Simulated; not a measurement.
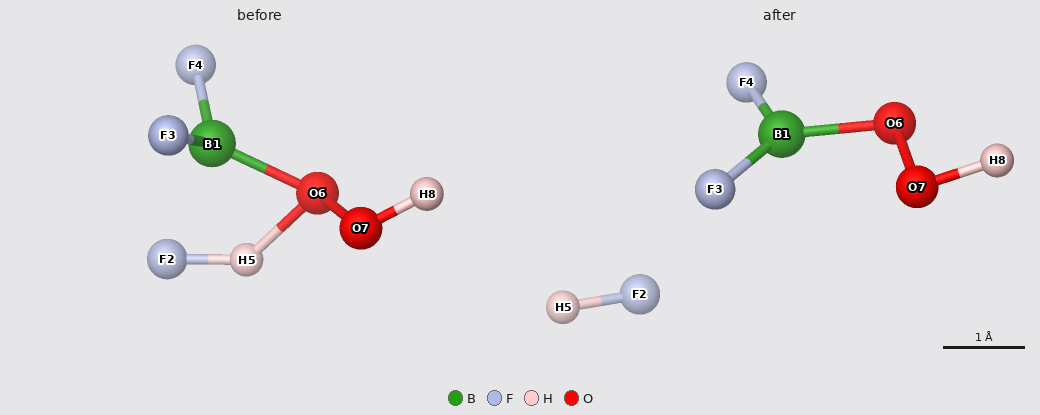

The structure of BH2O2F3 before (left) and after (right) a saddle-point search, at one scale.

A ball-and-stick model, seen at a tilt.

Computed with RKS PBE-D4/STO-3G.

Input file:
```yaml
crystal:
  periodic: [false, false, false]
  atoms:
    - {symbol: B, position_ang: [-0.725071, -0.187708, -0.364372]}
    - {symbol: F, position_ang: [0.307837, -0.188143, -1.658699]}
    - {symbol: F, position_ang: [-0.841735, -1.370306, -0.057519]}
    - {symbol: F, position_ang: [-1.843379, 0.546987, -0.723822]}
    - {symbol: H, position_ang: [0.671054, 0.359115, -0.925583]}
    - {symbol: O, position_ang: [0.297687, 0.583082, 0.307737]}
    - {symbol: O, position_ang: [1.077287, -0.106452, 1.268082]}
    - {symbol: H, position_ang: [0.995721, 0.319644, 2.093998]}
basis:
  gaussian: {orbitals: STO-3G}
hamiltonian: {xc: pbe, dispersion: d4}
saddle:
  f_tol: 0.05
  max_steps: 40
  mode_guess:
    - [-0.0605, 0.1121, 0.4330]
    - [0.3529, 0.1381, -0.0364]
    - [-0.0035, -0.0142, -0.0131]
    - [0.0193, -0.0178, -0.0363]
    - [-0.0329, -0.1980, -0.6867]
    - [-0.2667, 0.0204, 0.2382]
    - [-0.0375, -0.0067, 0.0388]
    - [0.0290, -0.0339, 0.0624]
```

Command:
```bash
dft run in.yaml --threads 4 --pin off --events-out ev --progress --plain --max-ram 9574MiB
```

Question: Summarise the run.

Answer: The relaxation stopped without meeting its thresholds, so the last structure isn't shown to be converged. It used up its limit of 40 steps. The atom that moves furthest after the best rigid fit is H5 (2.68 Å). By element the largest moves are H 2.68 Å, O 1.23 Å, F 1.17 Å, B 0.65 Å. Near-neighbour distances that change, for instance: H5–O6 1.308 → 4.995 Å, B1–H5 1.601 → 3.738 Å, B1–F2 1.656 → 3.156 Å, O7–H8 0.933 → 1.050 Å. Bond angles that change, for instance: O6–O7–H8 109.3° → 95.9°, B1–O6–O7 116.4° → 106.8°, F3–B1–O6 117.7° → 122.6°. Among other motions, groups turn about O6–O7 by about 50°. After 39 geometry steps the energy has fallen by 43.5 kJ/mol. Largest force component: 8.1 eV/Å at the start, 0.27 eV/Å at the end.

Limits of the set-up: STO-3G is a minimal basis, so the numbers are rough.

The run behind this (8 atoms in its input) lasted 2 min of wall time on 4 threads of Intel Xeon at 2.5 GHz. The host was shared, so the time is rough. The program was a development build.
